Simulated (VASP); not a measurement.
# Run report: Zn₂Ga₂O₃, geometry relaxation (part 1 of 7)

The run: geometry relaxation of Zn₂Ga₂O₃ (P4mm, 7 atoms in the cell). Method and program: Kohn-Sham DFT of a periodic cell, PBE, VASP PAW PBE potentials, recommended, no spin polarisation (VASP 6.6.1).

The structure was built on a prototype by a generator; it need not be a known phase. The run did not end well.

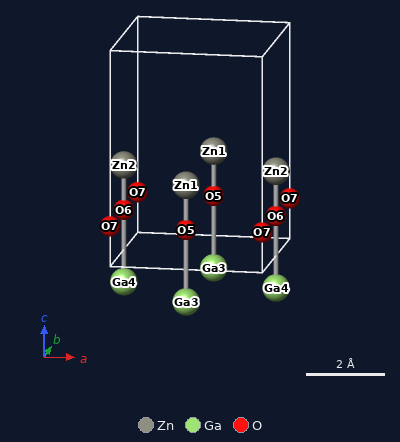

Fig. 1: The input geometry (ball-and-stick view of the cell of the calculation, seen slightly off an axis; atoms are numbered from 1 in the order of the input). An atom can appear more than once, as a periodic image.

## What the run reported

- outcome: not converged
- space group (tolerance 0.01 Å): P4mm (99)
- electrons treated: 68
- free energy: 1711.8910 eV
- gap on the k-point mesh: none (metallic)
- pressure: −166.22 GPa
- final volume: 828.72 Å³
- largest force (length of the vector) at the end: 23.820 eV/Å
- final cell: a = 8.672 Å, b = 8.672 Å, c = 11.021 Å, α = 90.00°, β = 90.00°, γ = 90.00°
- hardware: 1 thread of Intel Xeon (Sapphire Rapids), 64 GiB of memory available, shared host
- wall time: 35 min
- peak memory: 0.19 GiB

## Diagnosis

The run did not converge. Its last values are not results.

## INCAR
```
SYSTEM = Zn2Ga2O3
ALGO     = Fast           ! electronic algorithm
EDIFF    = 1E-4           ! SCF threshold, eV
EDIFFG   = -0.08          ! ionic threshold
ENCUT    = 520            ! plane-wave cutoff, eV
GGA      = PE             ! functional
IBRION   = 2              ! ionic algorithm
ISIF     = 3              ! what is computed and relaxed
ISMEAR   = 0              ! smearing method
LASPH    = .TRUE.         ! aspherical terms in the spheres
LCHARG   = .FALSE.        ! write CHGCAR
LREAL    = .FALSE.        ! projectors in reciprocal space
LWAVE    = .FALSE.        ! write WAVECAR
NELM     = 60             ! most SCF steps
NSW      = 24             ! ionic steps
PREC     = Normal         ! precision mode
SIGMA    = 0.15           ! smearing width, eV
```

## KPOINTS
```
k-points
0
G
  4 4 3
  0 0 0
```

## POSCAR
```
Zn2Ga2O3
1.0
    3.9883128000      0.0000000000      0.0000000000
    0.0000000000      3.9883128000      0.0000000000
    0.0000000000      0.0000000000      5.7125697300
Zn Ga O
2 2 3
Direct
    0.5000000000      0.0000000000      0.3912548300
    0.0000000000      0.5000000000      0.3912548300
    0.5000000000      0.0000000000      0.8505381000
    0.0000000000      0.5000000000      0.8505381000
    0.5000000000      0.0000000000      0.1843472100
    0.0000000000      0.5000000000      0.1843472100
    0.0000000000      0.0000000000      0.1865972700
```

Command:
```bash
cat potpaw_PBE.64/Zn/POTCAR potpaw_PBE.64/Ga_d/POTCAR potpaw_PBE.64/O/POTCAR > POTCAR
mpirun -np 1 vasp_std > vasp.out
```

## OSZICAR
```
N       E                     dE             d eps       ncg     rms          rms(c)
DAV:   1     0.782627499268E+03    0.78263E+03   -0.33222E+04  1000   0.294E+03
DAV:   2     0.143011803288E+03   -0.63962E+03   -0.61476E+03  1000   0.707E+02
DAV:   3     0.646222427339E+01   -0.13655E+03   -0.13207E+03  1112   0.238E+02
DAV:   4    -0.258965230111E+01   -0.90519E+01   -0.88528E+01  1072   0.669E+01
DAV:   5    -0.281317976721E+01   -0.22353E+00   -0.22335E+00  1144   0.102E+01    0.685E+01
RMM:   6    -0.228085206983E+01    0.53233E+00   -0.42617E+01  1136   0.328E+01    0.399E+01
RMM:   7     0.381639711561E+01    0.60972E+01   -0.16683E+01  1129   0.219E+01    0.248E+01
RMM:   8     0.738648563278E+01    0.35701E+01   -0.29639E+00  1170   0.977E+00    0.141E+01
RMM:   9     0.754509483215E+01    0.15861E+00   -0.16942E+00  1127   0.690E+00    0.462E+00
RMM:  10     0.767342234927E+01    0.12833E+00   -0.24201E-01  1237   0.275E+00    0.168E+00
RMM:  11     0.769893015102E+01    0.25508E-01   -0.94939E-02  1250   0.164E+00    0.830E-01
RMM:  12     0.770397999886E+01    0.50498E-02   -0.25204E-02  1164   0.785E-01    0.734E-01
RMM:  13     0.770678727213E+01    0.28073E-02   -0.12884E-02  1121   0.634E-01    0.541E-01
RMM:  14     0.770938629863E+01    0.25990E-02   -0.35781E-03   980   0.322E-01    0.768E-02
RMM:  15     0.770926846591E+01   -0.11783E-03   -0.93343E-04   811   0.148E-01    0.872E-02
RMM:  16     0.770932533337E+01    0.56867E-04   -0.52933E-04   689   0.992E-02
   1 F= 0.77093253E+01 E0= 0.77489378E+01  d E =0.770933E+01
       N       E                     dE             d eps       ncg     rms          rms(c)
DAV:   1    -0.126785874346E+04   -0.12756E+04   -0.19363E+04  1328   0.158E+03    0.190E+02
RMM:   2     0.869134671348E+03    0.21370E+04    0.41628E+02  1580   0.638E+02    0.118E+02
RMM:   3     0.257247678580E+04    0.17033E+04   -0.19633E+02  1710   0.754E+02    0.332E+01
RMM:   4     0.287133683879E+04    0.29886E+03   -0.46042E+01  1770   0.423E+02    0.203E+01
RMM:   5     0.295634178266E+04    0.85005E+02   -0.11794E+02  1779   0.406E+02    0.265E+01
RMM:   6     0.295766772174E+04    0.13259E+01   -0.29874E+02  1786   0.392E+02    0.403E+01
RMM:   7     0.297805056213E+04    0.20383E+02   -0.10765E+02  1786   0.387E+02    0.818E+01
RMM:   8     0.312373684016E+04    0.14569E+03    0.67139E+02  1788   0.422E+02    0.356E+01
RMM:   9     0.316062433661E+04    0.36887E+02    0.27582E+02  1778   0.408E+02    0.238E+01
RMM:  10     0.317954306741E+04    0.18919E+02    0.18511E+02  1780   0.391E+02    0.209E+01
RMM:  11     0.318110489696E+04    0.15618E+01   -0.32809E+01  1774   0.394E+02    0.101E+01
RMM:  12     0.318701302728E+04    0.59081E+01    0.68049E+01  1768   0.382E+02    0.120E+01
RMM:  13     0.317893663571E+04   -0.80764E+01   -0.68349E+01  1774   0.374E+02    0.250E+01
RMM:  14     0.317504102503E+04   -0.38956E+01   -0.12489E+01  1782   0.361E+02    0.127E+01
RMM:  15     0.316966906686E+04   -0.53720E+01   -0.20764E+01  1782   0.356E+02    0.342E+01
RMM:  16     0.317044154355E+04    0.77248E+00    0.20959E+01  1772   0.347E+02    0.320E+01
RMM:  17     0.316596192016E+04   -0.44796E+01   -0.34894E+01  1774   0.342E+02    0.645E+01
RMM:  18     0.316665246741E+04    0.69055E+00    0.40289E+01  1776   0.339E+02    0.650E+01
RMM:  19     0.315842293183E+04   -0.82295E+01   -0.70361E+01  1772   0.336E+02    0.840E+01
RMM:  20     0.315895814731E+04    0.53522E+00    0.13397E+01  1768   0.331E+02    0.961E+01
RMM:  21     0.315728626490E+04   -0.16719E+01    0.20018E+00  1772   0.326E+02    0.112E+02
RMM:  22     0.315857713756E+04    0.12909E+01    0.21140E+01  1776   0.322E+02    0.118E+02
RMM:  23     0.315961107860E+04    0.10339E+01    0.17232E+01  1780   0.318E+02    0.133E+02
RMM:  24     0.316431538935E+04    0.47043E+01    0.55965E+01  1780   0.314E+02    0.139E+02
RMM:  25     0.316842444716E+04    0.41091E+01    0.43612E+01  1776   0.312E+02    0.145E+02
RMM:  26     0.317495672809E+04    0.65323E+01    0.79197E+01  1776   0.309E+02    0.147E+02
RMM:  27     0.318318896107E+04    0.82322E+01    0.84040E+01  1770   0.307E+02    0.152E+02
RMM:  28     0.319492049126E+04    0.11732E+02    0.12427E+02  1774   0.304E+02    0.155E+02
RMM:  29     0.320340475216E+04    0.84843E+01    0.10702E+02  1784   0.302E+02    0.161E+02
RMM:  30     0.321597933326E+04    0.12575E+02    0.12830E+02  1778   0.301E+02    0.160E+02
RMM:  31     0.322540640041E+04    0.94271E+01    0.11189E+02  1780   0.299E+02    0.165E+02
RMM:  32     0.323890387642E+04    0.13497E+02    0.13515E+02  1784   0.297E+02    0.166E+02
RMM:  33     0.324889780631E+04    0.99939E+01    0.11330E+02  1782   0.295E+02    0.170E+02
RMM:  34     0.326193604406E+04    0.13038E+02    0.13380E+02  1778   0.294E+02    0.170E+02
RMM:  35     0.327464806276E+04    0.12712E+02    0.12756E+02  1782   0.293E+02    0.175E+02
RMM:  36     0.328982894068E+04    0.15181E+02    0.15845E+02  1786   0.292E+02    0.168E+02
RMM:  37     0.330491425605E+04    0.15085E+02    0.14953E+02  1784   0.290E+02    0.161E+02
RMM:  38     0.331924244528E+04    0.14328E+02    0.13537E+02  1788   0.290E+02    0.159E+02
RMM:  39     0.333787602514E+04    0.18634E+02    0.17830E+02  1782   0.289E+02    0.159E+02
RMM:  40     0.335639510317E+04    0.18519E+02    0.19552E+02  1790   0.289E+02    0.160E+02
RMM:  41     0.337721474720E+04    0.20820E+02    0.20294E+02  1778   0.290E+02    0.161E+02
RMM:  42     0.339946076794E+04    0.22246E+02    0.22106E+02  1780   0.290E+02    0.159E+02
RMM:  43     0.342084994168E+04    0.21389E+02    0.21060E+02  1780   0.291E+02    0.160E+02
RMM:  44     0.344182561910E+04    0.20976E+02    0.21910E+02  1782   0.291E+02    0.162E+02
RMM:  45     0.346257663645E+04    0.20751E+02    0.20482E+02  1782   0.292E+02    0.161E+02
RMM:  46     0.348280292388E+04    0.20226E+02    0.20504E+02  1782   0.292E+02    0.162E+02
RMM:  47     0.350319134068E+04    0.20388E+02    0.19771E+02  1782   0.292E+02    0.166E+02
RMM:  48     0.352086387154E+04    0.17673E+02    0.18235E+02  1792   0.292E+02    0.166E+02
RMM:  49     0.353793220851E+04    0.17068E+02    0.17927E+02  1790   0.292E+02    0.165E+02
RMM:  50     0.355532635036E+04    0.17394E+02    0.18451E+02  1794   0.292E+02    0.166E+02
RMM:  51     0.357049219962E+04    0.15166E+02    0.15395E+02  1780   0.293E+02    0.169E+02
RMM:  52     0.359073427433E+04    0.20242E+02    0.18785E+02  1790   0.294E+02    0.177E+02
RMM:  53     0.360589080338E+04    0.15157E+02    0.15127E+02  1794   0.294E+02    0.173E+02
RMM:  54     0.362081094631E+04    0.14920E+02    0.15257E+02  1784   0.294E+02    0.170E+02
RMM:  55     0.363724800579E+04    0.16437E+02    0.15416E+02  1784   0.295E+02    0.171E+02
RMM:  56     0.365544818167E+04    0.18200E+02    0.16030E+02  1780   0.294E+02    0.170E+02
RMM:  57     0.367074598406E+04    0.15298E+02    0.15607E+02  1778   0.296E+02    0.182E+02
RMM:  58     0.368610570217E+04    0.15360E+02    0.15103E+02  1784   0.296E+02    0.183E+02
RMM:  59     0.370019140385E+04    0.14086E+02    0.13586E+02  1784   0.296E+02    0.183E+02
RMM:  60     0.371266607533E+04    0.12475E+02    0.12615E+02  1792   0.296E+02
   2 F= 0.37126661E+04 E0= 0.37126738E+04  d E =0.370496E+04
       N       E                     dE             d eps       ncg     rms          rms(c)
DAV:   1    -0.642422996154E+04   -0.10124E+05   -0.89299E+04  1712   0.795E+02    0.535E+02
RMM:   2    -0.148877377032E+04    0.49355E+04   -0.27411E+03  1620   0.517E+02    0.262E+02
RMM:   3     0.285741418458E+04    0.43462E+04    0.33597E+03  1763   0.701E+02    0.191E+02
RMM:   4     0.327427385128E+04    0.41686E+03    0.26149E+03  1764   0.420E+02    0.169E+02
RMM:   5     0.416500893650E+04    0.89074E+03    0.37082E+03  1784   0.425E+02    0.156E+02
RMM:   6     0.566224059131E+04    0.14972E+04    0.48168E+03  1772   0.526E+02    0.173E+02
RMM:   7     0.751659162408E+04    0.18544E+04    0.58468E+03  1770   0.728E+02    0.129E+02
RMM:   8     0.891703377799E+04    0.14004E+04    0.55235E+03  1776   0.100E+03    0.170E+02
RMM:   9     0.933170480146E+04    0.41467E+03    0.40928E+03  1778   0.866E+02    0.110E+02
RMM:  10     0.977567322637E+04    0.44397E+03    0.33607E+03  1778   0.847E+02    0.649E+01
RMM:  11     0.102028967003E+05    0.42722E+03    0.34257E+03  1784   0.826E+02    0.123E+02
RMM:  12     0.105266561385E+05    0.32376E+03    0.27886E+03  1788   0.813E+02    0.123E+02
RMM:  13     0.107487725260E+05    0.22212E+03    0.21558E+03  1780   0.776E+02    0.103E+02
RMM:  14     0.109628739972E+05    0.21410E+03    0.23035E+03  1788   0.712E+02    0.103E+02
RMM:  15     0.111040949031E+05    0.14122E+03    0.16664E+03  1794   0.677E+02    0.113E+02
RMM:  16     0.112698313466E+05    0.16574E+03    0.18629E+03  1786   0.650E+02    0.122E+02
RMM:  17     0.114034733694E+05    0.13364E+03    0.15086E+03  1800   0.634E+02    0.142E+02
RMM:  18     0.115300257519E+05    0.12655E+03    0.14718E+03  1790   0.615E+02    0.167E+02
RMM:  19     0.116431939580E+05    0.11317E+03    0.12317E+03  1800   0.611E+02    0.180E+02
RMM:  20     0.117611680659E+05    0.11797E+03    0.13398E+03  1790   0.598E+02    0.208E+02
RMM:  21     0.118592775105E+05    0.98109E+02    0.11066E+03  1798   0.591E+02    0.220E+02
RMM:  22     0.119671384275E+05    0.10786E+03    0.12213E+03  1816   0.582E+02    0.241E+02
RMM:  23     0.120470931105E+05    0.79955E+02    0.95751E+02  1792   0.575E+02    0.262E+02
RMM:  24     0.121413869362E+05    0.94294E+02    0.79447E+02  1802   0.577E+02    0.260E+02
RMM:  25     0.122495649761E+05    0.10818E+03    0.79413E+02  1810   0.584E+02    0.274E+02
RMM:  26     0.123191492215E+05    0.69584E+02    0.76177E+02  1800   0.578E+02    0.291E+02
RMM:  27     0.123880734793E+05    0.68924E+02    0.66733E+02  1798   0.574E+02    0.337E+02
RMM:  28     0.124455194261E+05    0.57446E+02    0.70067E+02  1800   0.571E+02    0.361E+02
RMM:  29     0.124872621349E+05    0.41743E+02    0.59930E+02  1800   0.572E+02    0.359E+02
RMM:  30     0.125315535336E+05    0.44291E+02    0.55562E+02  1796   0.565E+02    0.375E+02
RMM:  31     0.125723638800E+05    0.40810E+02    0.45598E+02  1792   0.564E+02    0.381E+02
RMM:  32     0.126034180446E+05    0.31054E+02    0.41344E+02  1808   0.564E+02    0.372E+02
RMM:  33     0.126364988337E+05    0.33081E+02    0.35833E+02  1802   0.563E+02    0.382E+02
RMM:  34     0.126615983004E+05    0.25099E+02    0.38707E+02  1800   0.566E+02    0.388E+02
RMM:  35     0.126738283892E+05    0.12230E+02    0.34808E+02  1799   0.563E+02    0.412E+02
RMM:  36     0.126978718718E+05    0.24043E+02    0.22424E+02  1794   0.559E+02    0.413E+02
RMM:  37     0.127146557546E+05    0.16784E+02    0.24770E+02  1798   0.557E+02    0.406E+02
RMM:  38     0.127316435809E+05    0.16988E+02    0.18805E+02  1804   0.558E+02    0.406E+02
RMM:  39     0.127479676314E+05    0.16324E+02    0.20324E+02  1806   0.558E+02    0.401E+02
RMM:  40     0.127620617968E+05    0.14094E+02    0.15725E+02  1798   0.556E+02    0.402E+02
RMM:  41     0.127754792576E+05    0.13417E+02    0.18310E+02  1800   0.559E+02    0.411E+02
RMM:  42     0.127858110651E+05    0.10332E+02    0.18243E+02  1800   0.555E+02    0.417E+02
RMM:  43     0.127930761351E+05    0.72651E+01    0.17328E+02  1788   0.554E+02    0.449E+02
RMM:  44     0.128028277285E+05    0.97516E+01    0.15033E+02  1790   0.552E+02    0.471E+02
RMM:  45     0.128140991814E+05    0.11271E+02    0.12578E+02  1785   0.552E+02    0.468E+02
RMM:  46     0.128277721651E+05    0.13673E+02    0.13113E+02  1794   0.552E+02    0.462E+02
RMM:  47     0.128360977020E+05    0.83255E+01    0.32115E+02  1787   0.551E+02    0.532E+02
RMM:  48     0.128386287126E+05    0.25310E+01    0.71574E+01  1790   0.549E+02    0.521E+02
RMM:  49     0.128561471028E+05    0.17518E+02    0.20502E+02  1785   0.549E+02    0.515E+02
RMM:  50     0.128686627634E+05    0.12516E+02    0.14988E+02  1792   0.548E+02    0.516E+02
RMM:  51     0.128797167751E+05    0.11054E+02    0.11803E+02  1808   0.547E+02    0.517E+02
RMM:  52     0.128918926154E+05    0.12176E+02    0.75817E+01  1798   0.546E+02    0.506E+02
RMM:  53     0.129024318783E+05    0.10539E+02    0.13311E+02  1785   0.546E+02    0.506E+02
RMM:  54     0.129020101973E+05   -0.42168E+00    0.74553E+01  1787   0.543E+02    0.511E+02
RMM:  55     0.129033261795E+05    0.13160E+01    0.93364E+01  1790   0.544E+02    0.511E+02
RMM:  56     0.128948470478E+05   -0.84791E+01    0.53742E+01  1787   0.541E+02    0.506E+02
RMM:  57     0.128644760996E+05   -0.30371E+02    0.12691E+02  1790   0.539E+02    0.525E+02
RMM:  58     0.128827878051E+05    0.18312E+02    0.24225E+01  1784   0.538E+02    0.533E+02
RMM:  59     0.129336325497E+05    0.50845E+02    0.85410E+01  1786   0.541E+02    0.528E+02
RMM:  60     0.129646265074E+05    0.30994E+02    0.10422E+02  1783   0.542E+02
   3 F= 0.12964627E+05 E0= 0.12964634E+05  d E =0.129569E+05
       N       E                     dE             d eps       ncg     rms          rms(c)
DAV:   1    -0.142880901031E+05   -0.27222E+05   -0.24294E+05  1680   0.180E+03    0.922E+02
RMM:   2    -0.864618206395E+04    0.56419E+04   -0.54431E+03  1763   0.130E+03    0.570E+02
RMM:   3    -0.823404020690E+03    0.78228E+04   -0.57043E+02  1788   0.751E+02    0.485E+01
RMM:   4     0.949455015588E+03    0.17729E+04    0.27497E+02  1781   0.533E+02    0.501E+01
RMM:   5     0.369867910120E+04    0.27492E+04    0.31108E+03  1765   0.593E+02    0.290E+01
RMM:   6     0.429921921566E+04    0.60054E+03    0.27686E+03  1780   0.601E+02    0.222E+01
RMM:   7     0.463584393564E+04    0.33662E+03    0.23106E+03  1780   0.661E+02    0.105E+01
RMM:   8     0.479105643520E+04    0.15521E+03    0.15783E+03  1778   0.693E+02    0.529E+00
RMM:   9     0.488622488165E+04    0.95168E+02    0.12308E+03  1780   0.649E+02    0.522E+00
RMM:  10     0.497124961054E+04    0.85025E+02    0.95754E+02  1778   0.631E+02    0.722E+00
RMM:  11     0.504718501817E+04    0.75935E+02    0.92957E+02  1776   0.617E+02    0.134E+01
RMM:  12     0.506170389408E+04    0.14519E+02    0.55463E+02  1780   0.582E+02    0.196E+01
RMM:  13     0.517727146492E+04    0.11557E+03    0.68730E+02  1778   0.597E+02    0.161E+01
RMM:  14     0.523727420615E+04    0.60003E+02    0.56638E+02  1792   0.593E+02    0.156E+01
RMM:  15     0.527414309510E+04    0.36869E+02    0.47535E+02  1774   0.579E+02    0.166E+01
RMM:  16     0.531879517340E+04    0.44652E+02    0.39461E+02  1784   0.578E+02    0.158E+01
RMM:  17     0.534888472162E+04    0.30090E+02    0.30834E+02  1776   0.570E+02    0.148E+01
RMM:  18     0.539567643218E+04    0.46792E+02    0.29772E+02  1780   0.574E+02    0.122E+01
RMM:  19     0.540998069190E+04    0.14304E+02    0.29309E+02  1782   0.561E+02    0.133E+01
RMM:  20     0.542674000969E+04    0.16759E+02    0.24508E+02  1774   0.554E+02    0.125E+01
RMM:  21     0.545647677151E+04    0.29737E+02    0.29925E+02  1782   0.552E+02    0.108E+01
RMM:  22     0.547411452507E+04    0.17638E+02    0.27453E+02  1780   0.549E+02    0.111E+01
RMM:  23     0.549529975022E+04    0.21185E+02    0.30530E+02  1786   0.544E+02    0.121E+01
RMM:  24     0.550382177291E+04    0.85220E+01    0.18982E+02  1790   0.539E+02    0.130E+01
RMM:  25     0.552182676123E+04    0.18005E+02    0.22255E+02  1788   0.537E+02    0.133E+01
RMM:  26     0.553083884788E+04    0.90121E+01    0.15932E+02  1778   0.534E+02    0.141E+01
RMM:  27     0.554875885200E+04    0.17920E+02    0.20050E+02  1790   0.529E+02    0.143E+01
RMM:  28     0.556332433085E+04    0.14565E+02    0.17204E+02  1786   0.529E+02    0.143E+01
RMM:  29     0.557634381584E+04    0.13019E+02    0.17984E+02  1791   0.529E+02    0.146E+01
RMM:  30     0.558949178331E+04    0.13148E+02    0.16069E+02  1787   0.528E+02    0.147E+01
RMM:  31     0.559869332573E+04    0.92015E+01    0.10615E+02  1792   0.524E+02    0.148E+01
RMM:  32     0.560419098012E+04    0.54977E+01    0.80445E+01  1780   0.523E+02    0.151E+01
RMM:  33     0.561150768211E+04    0.73167E+01    0.92032E+01  1788   0.522E+02    0.153E+01
RMM:  34     0.562213755898E+04    0.10630E+02    0.11143E+02  1784   0.521E+02    0.152E+01
RMM:  35     0.563102910362E+04    0.88915E+01    0.10350E+02  1790   0.520E+02    0.152E+01
RMM:  36     0.563700502987E+04    0.59759E+01    0.77145E+01  1782   0.518E+02    0.154E+01
RMM:  37     0.564433882331E+04    0.73338E+01    0.91660E+01  1790   0.517E+02    0.154E+01
RMM:  38     0.564878143029E+04    0.44426E+01    0.56056E+01  1784   0.515E+02    0.154E+01
RMM:  39     0.565566089419E+04    0.68795E+01    0.87289E+01  1790   0.516E+02    0.155E+01
RMM:  40     0.565603195774E+04    0.37106E+00    0.16935E+01  1782   0.513E+02    0.157E+01
RMM:  41     0.565909349470E+04    0.30615E+01    0.44505E+01  1790   0.514E+02    0.157E+01
RMM:  42     0.565413044045E+04   -0.49631E+01   -0.53290E+01  1776   0.509E+02    0.161E+01
RMM:  43     0.565227439149E+04   -0.18560E+01   -0.14416E+01  1778   0.509E+02    0.163E+01
RMM:  44     0.564918300916E+04   -0.30914E+01   -0.32488E+01  1782   0.506E+02    0.166E+01
RMM:  45     0.564964936669E+04    0.46636E+00    0.12860E+00  1780   0.507E+02    0.167E+01
RMM:  46     0.564780114612E+04   -0.18482E+01   -0.18455E+01  1780   0.504E+02    0.169E+01
RMM:  47     0.564899859604E+04    0.11974E+01   -0.33154E+00  1778   0.504E+02    0.169E+01
RMM:  48     0.565838021145E+04    0.93816E+01    0.33543E+01  1778   0.502E+02    0.168E+01
RMM:  49     0.565899345289E+04    0.61324E+00   -0.20899E+01  1780   0.500E+02    0.171E+01
RMM:  50     0.566078811494E+04    0.17947E+01    0.87683E+00  1778   0.499E+02    0.172E+01
RMM:  51     0.566500623513E+04    0.42181E+01    0.26118E+01  1776   0.499E+02    0.172E+01
RMM:  52     0.567664983123E+04    0.11644E+02    0.64121E+01  1776   0.500E+02    0.172E+01
RMM:  53     0.567099564757E+04   -0.56542E+01   -0.55967E+01  1776   0.497E+02    0.177E+01
RMM:  54     0.567354344218E+04    0.25478E+01    0.29083E+01  1775   0.496E+02    0.178E+01
RMM:  55     0.567334859816E+04   -0.19484E+00   -0.12915E+00  1780   0.494E+02    0.180E+01
RMM:  56     0.567595841144E+04    0.26098E+01    0.22628E+01  1784   0.494E+02    0.181E+01
RMM:  57     0.570775778210E+04    0.31799E+02    0.14026E+02  1780   0.504E+02    0.135E+01
RMM:  58     0.571817916435E+04    0.10421E+02    0.83226E+01  1778   0.503E+02    0.107E+01
RMM:  59     0.572150357390E+04    0.33244E+01    0.96221E+01  1784   0.506E+02    0.117E+01
```
